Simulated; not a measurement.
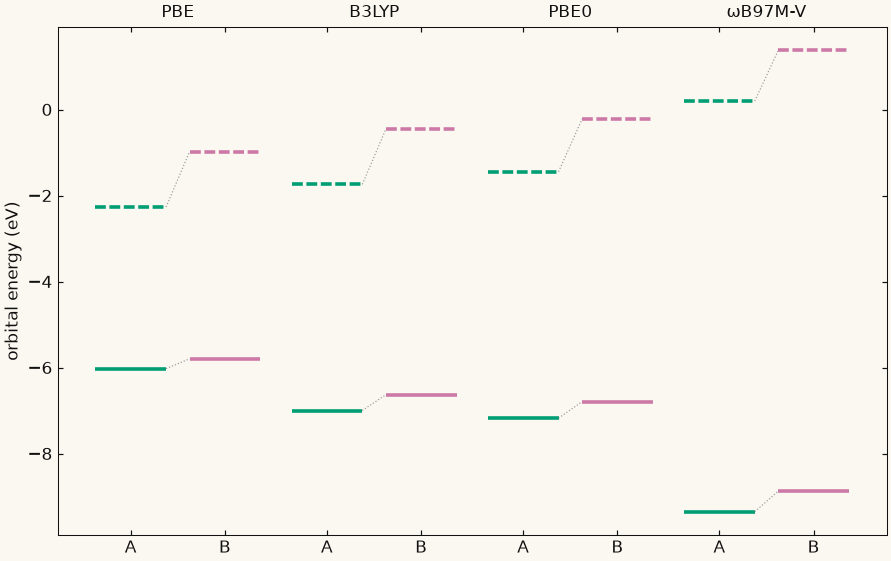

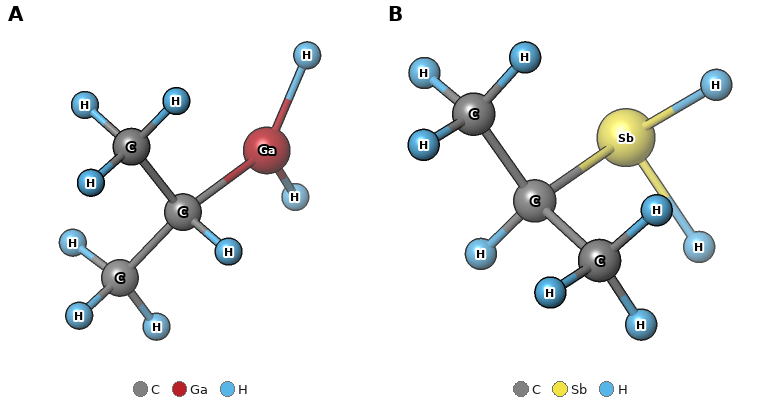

One change: A, C₃H₉Ga (SMILES C[CH](C)[GaH2]), becomes B, C₃H₉Sb (SMILES C[CH](C)[SbH2]). GaH₂ on C is replaced by SbH₂. HOMO (solid) and LUMO (dashed) computed in def2-TZVPP at PBE0-D4/def2-TZVP geometries, both minima by their frequencies, gas phase. Empty levels above zero depend strongly on the basis.

What does the change do to HOMO and LUMO?

PBE: the HOMO rises by 0.23 eV, the LUMO rises by 1.29 eV, and the separation goes from 3.76 to 4.82 eV. B3LYP: the HOMO rises by 0.37 eV, the LUMO rises by 1.29 eV, and the separation goes from 5.26 to 6.18 eV. PBE0: the HOMO rises by 0.38 eV, the LUMO rises by 1.23 eV, and the separation goes from 5.73 to 6.57 eV. ωB97M-V: the HOMO rises by 0.48 eV, the LUMO rises by 1.18 eV, and the separation goes from 9.55 to 10.25 eV.

Do the functionals agree on the effect?

They agree on the direction for both levels; the HOMO shift lies between 0.23 and 0.48 eV and the LUMO shift between 1.18 and 1.29 eV, while the separations themselves differ by up to 5.8 eV between functionals.

Known limits of this run: core potentials past krypton; spin-orbit coupling is left out, and with Sb it can shift these values.
